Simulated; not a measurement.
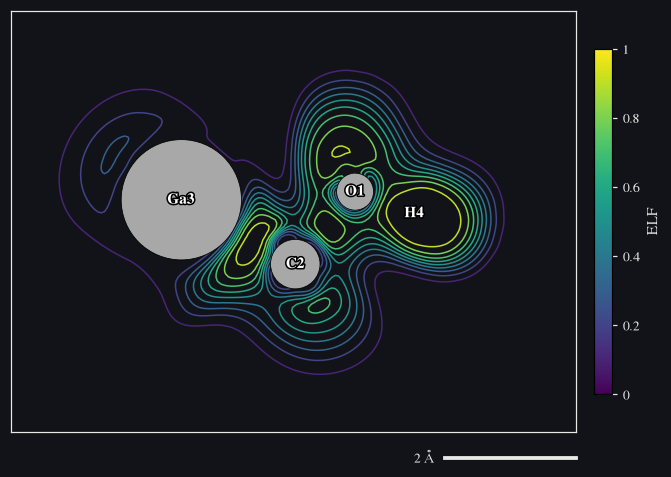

*CH5GaO. Electron localisation function on the plane of atoms O1, C2 and Ga3. Grey discs cover the atomic cores.*

Geometry: PBE0-D4/def2-TZVP.

Level of theory: RKS PBE0-D4/def2-TZVPP.

Input file:

```
crystal:
  periodic: [false, false, false]
  atoms:
    - {symbol: O, position_ang: [-0.972656, 0.187385, -1.074828]}
    - {symbol: C, position_ang: [-0.118846, 0.695334, -0.044866]}
    - {symbol: Ga, position_ang: [0.671067, -1.008385, 0.625381]}
    - {symbol: H, position_ang: [-1.435292, 0.916642, -1.494959]}
    - {symbol: H, position_ang: [-0.691682, 1.227783, 0.723222]}
    - {symbol: H, position_ang: [0.633410, 1.381409, -0.451107]}
    - {symbol: H, position_ang: [-0.058999, -1.816774, 1.758306]}
    - {symbol: H, position_ang: [1.972999, -1.583394, -0.041149]}
basis:
  gaussian: {orbitals: def2-TZVPP}
hamiltonian: {xc: pbe0, dispersion: d4}
output: {orbitals: {seedname: orbitals}}
```

Command:

```sh
dft run in.yaml --threads 2 --pin off --events-out ev --progress --plain --max-ram 4352MiB
```

What do the fields say about this system?

Answer.
- The section cuts through O, C, Ga and H sites.
- C–O (1.43 Å): the ELF peaks at about 0.85 between the atoms, as expected for a polar covalent bond.
- C–Ga (1.99 Å): the ELF peaks at about 0.95 in the valence shell of C, 0.7 Å from its nucleus, and is about 0.60 at the midpoint.
- O–H (0.96 Å): the ELF climbs to about 1 towards the hydrogen, as it does in any bond to H: an ordinary covalent bond to hydrogen.
- The ELF also peaks beside O1, away from the bonds: lone-pair regions.

Time and hardware: the PBE0-D4/def2-TZVPP single point behind this (8 atoms in its input) needed 1.9 s (wall time) on 2 threads of Intel Xeon Platinum 8488C. The host was shared, so the time is rough. The program was a development build.
